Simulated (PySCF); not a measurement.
Run report: CH$_{7}$AlAsN, core-level calculation

The run: core-level calculation of CH$_{7}$AlAsN. Method and program: delta-SCF UKS SCAN, pcX-2 on the ionised atom, pcseg-1 elsewhere, spin-free X2C (PySCF 2.14.0).

The run did not end well. It belongs to a series of runs on one base structure; here: H on Al replaced by N=CH2. Figures and captions count atoms from 1; the log counts them from 0 in places.

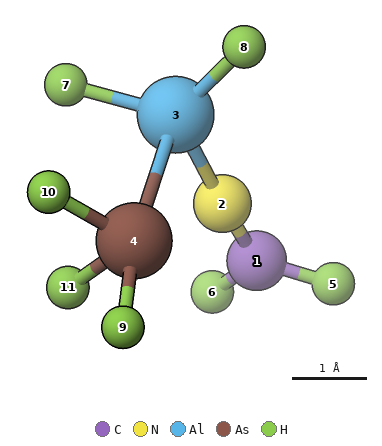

Figure 1. The structure (ball-and-stick view, seen at a tilt; atoms are numbered from 1 in the order of the input). Sticks mark near contacts.

## Input file
```
{"job": {"kind": "xps"}, "charge": 0, "multiplicity": 1}
C      2.055365    -0.624340    -1.227659
N      1.366036    -0.269055    -0.248862
Al     0.498703     0.257044     1.213581
As    -1.904135    -0.140148     0.216408
H      2.322096    -1.670613    -1.411485
H      2.433698     0.086406    -1.970666
H      0.198520     1.778513     1.400113
H      0.373643    -0.657647     2.462003
H     -3.129869    -0.521336    -0.578383
H     -2.682971     0.904672     0.940429
H     -1.525663     0.859174    -0.821441
```

The first line tells a small driver script what to run in PySCF; the rest is the geometry in Å.

Command:
```bash
OMP_NUM_THREADS=1 python <driver script> task.json out
```

## Log
```
ground state, core basis on atom 0 (C), 139 functions
  cycle   1  E = -2595.16300118  |g| = 5.15e-01
  cycle   2  E = -2594.07133452  |g| = 1.67e+00
  cycle   3  E = -2595.21767193  |g| = 1.55e-01
  cycle   4  E = -2595.22581739  |g| = 9.23e-02
  cycle   5  E = -2595.22807057  |g| = 3.49e-02
  cycle   6  E = -2595.22837538  |g| = 1.33e-02
  cycle   7  E = -2595.22842475  |g| = 2.22e-03
  cycle   8  E = -2595.22842145  |g| = 5.36e-04
  cycle   9  E = -2595.22842349  |g| = 1.46e-04
  E(ground) = -2595.16546711 Eh
hole in C 1s of atom 0
  cycle   1  E = -2583.94100983  |g| = 1.49e+00
[... 242 cycles left out ...]
  cycle   1  E = -2592.07255857  |g| = 1.07e+00
  cycle   2  E = -2591.94364365  |g| = 9.77e-01
  cycle   3  E = -2592.27053721  |g| = 3.57e-01
  cycle   4  E = -2592.34599943  |g| = 1.42e-01
  cycle   5  E = -2592.35153606  |g| = 8.74e-02
  cycle   6  E = -2592.35537480  |g| = 1.87e-02
  cycle   7  E = -2592.35555999  |g| = 6.83e-03
  cycle   8  E = -2592.35559355  |g| = 2.10e-03
  cycle   9  E = -2592.35559652  |g| = 5.73e-04
  cycle  10  E = -2592.35559956  |g| = 2.91e-04
  E(ion) = -2592.26406386 Eh   <S^2> = 0.7530   hole on atom = 1.003   binding energy = 79.916 eV
  2p3/2 = 79.454 eV   2p1/2 = 80.021 eV
```

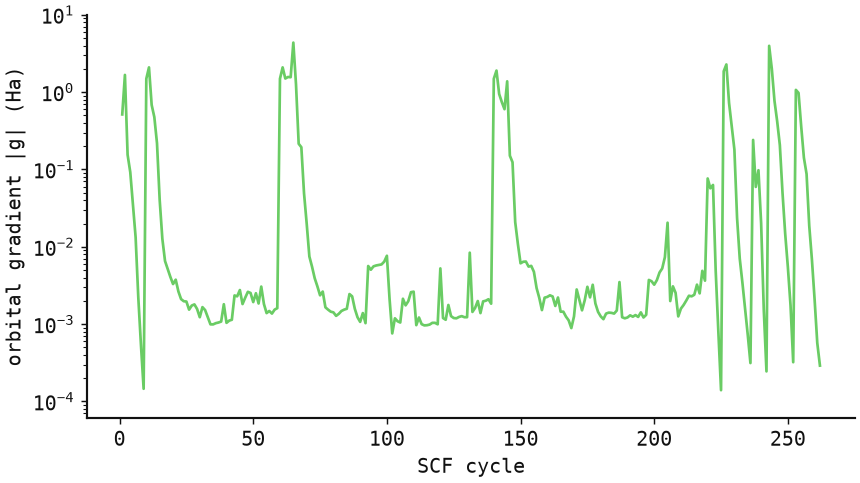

Figure 2. Convergence of the self-consistent field: orbital gradient |g| against the SCF cycle. All cycles printed in the log are drawn one after another.

## What the run reported

| quantity | value |
| --- | --- |
| outcome | not converged |
| hardware | 1 CPU thread, shared host |
| wall time | 2.6 min |
| peak memory | 0.6 GiB |

## What went wrong

The run did not converge. At least one of its steps failed, so the values that rest on that step are not results. Checks after the run noted: C1s on atom 0: valence filled by overlap, may be an excited ion; C1s on atom 0: not converged or hole moved.

Hardware used: one thread of Arm Neoverse N1. The machine was shared with other jobs.
